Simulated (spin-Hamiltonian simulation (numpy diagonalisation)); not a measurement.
# A muon and two ¹H nuclei

Without an applied field, a muon's spin precesses in the fields of nearby nuclear moments. The curve is computed for a muon at rest with two ¹H nuclei on opposite sides, both 1.20 Å away, averaged over a powder.

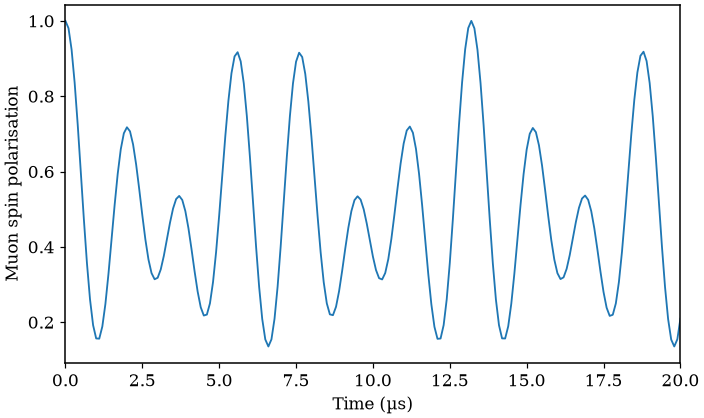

The polarisation first falls to 0.16 at 1.1 µs. Several frequencies overlap in the signal; the strongest parts are near 0.53 and 0.38 MHz. They scale with the dipolar frequency (μ₀/4π) h γ_μ γ_n / r³, 0.223 MHz for the ¹H nuclei, and so with 1/r³: the signal measures the distance to them. For this arrangement of nuclei a share of 0.49 doesn't oscillate.
